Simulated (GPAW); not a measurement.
**Atomisation calculation of SiH$_{2}$F$_{2}$**

SiH$_{2}$F$_{2}$, computed with revPBE/plane waves, RKS, scalar-relativistic datasets (GPAW 26.7.0).

The geometry comes from this level: GFN2-xTB.

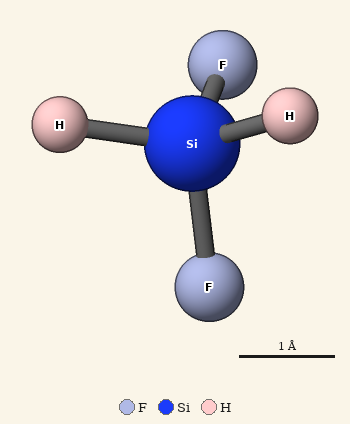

Figure 1. The input geometry (ball-and-stick view, seen at a tilt). Bond lengths as drawn: F–Si 1.59 Å and H–Si 1.44 Å.

The input (gs_atomise.py)
```python
import numpy as np
from ase import Atoms
from ase.units import Bohr
from gpaw import GPAW, PW

# Structure
positions_bohr = np.array(
              [[ -1.977712,   0.988799,   1.854237],
               [ -0.020220,  -0.002211,  -0.209873],
               [  2.297397,  -0.955086,   1.461004],
               [ -1.121874,  -2.173450,  -1.437269],
               [  0.822409,   2.141948,  -1.668099]])
molecule = Atoms(['F', 'Si', 'F', 'H', 'H'], positions=positions_bohr * Bohr)
molecule.set_cell([11.0, 11.0, 11.0])
molecule.center()
molecule.pbc = True

# Calculator
gpaw_calc = GPAW(mode={'name': 'pw', 'ecut': 600},
                 maxiter=100,
                 symmetry='off',
                 xc='revPBE',
                 txt='gs.txt')
molecule.calc = gpaw_calc

xcs = ['revPBE', 'GGA_X_PBEINT+GGA_C_PBEINT', 'GGA_X_B88+GGA_C_P86', 'WC', 'GGA_XC_B97_D', 'PBE', 'LDA']
e = molecule.get_potential_energy()
e_mol = {'revPBE': e}
for xc in xcs:
    e_mol[xc] = e + gpaw_calc.get_xc_difference(xc)

# Free atoms in the same box, Hund's rule
e_atom = {}
for symbol in sorted(set(molecule.symbols)):
    atom = Atoms(symbol, cell=molecule.cell, pbc=molecule.pbc)
    atom.center()
    atom.calc = GPAW(mode={'name': 'pw', 'ecut': 600},
                     maxiter=150,
                     xc='revPBE',
                     hund=True,
                     symmetry='off',
                     txt=f'{symbol}_atom.txt')
    e = atom.get_potential_energy()
    e_atom[symbol] = {'revPBE': e}
    for xc in xcs:
        e_atom[symbol][xc] = e + atom.calc.get_xc_difference(xc)

atomisation = {xc: sum(e_atom[x][xc] for x in molecule.symbols) - e_mol[xc] for xc in e_mol}
for xc, de in atomisation.items():
    print(f'{xc:32} {de:9.3f} eV')
```

Run on 1 thread of Arm Neoverse V2, 24 GiB of memory available, shared host.

Run as:
```bash
OMP_NUM_THREADS=1 python gs_atomise.py
```

The program's output
```
revPBE                              18.147 eV
GGA_X_PBEINT+GGA_C_PBEINT           19.143 eV
GGA_X_B88+GGA_C_P86                 19.074 eV
WC                                  19.340 eV
GGA_XC_B97_D                        18.819 eV
PBE                                 18.786 eV
LDA                                 21.227 eV
```

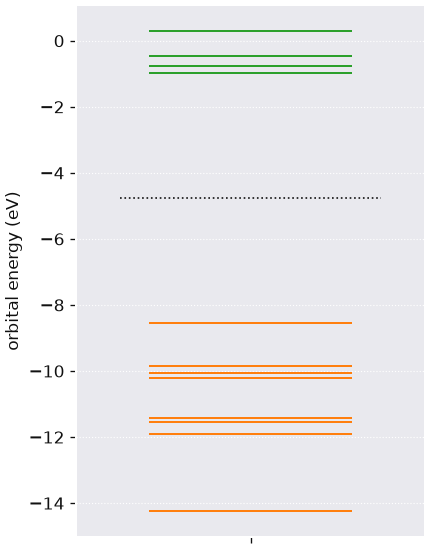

Figure 2. Orbital energies near the frontier; the dotted line parts filled from empty levels, and levels within 0.02 eV of each other stand side by side. Highest filled −8.55 eV, lowest empty −0.97 eV, 7.58 eV apart.

Summary

```tsv
quantity	value
outcome	converged
energy relative to the program's reference atoms	−22.5193 eV
atomisation energy	18.147 eV
HOMO	−8.55 eV
LUMO	−0.97 eV
dipole moment	1.82 D
wall time	61 s
peak memory	1.7 GiB
```
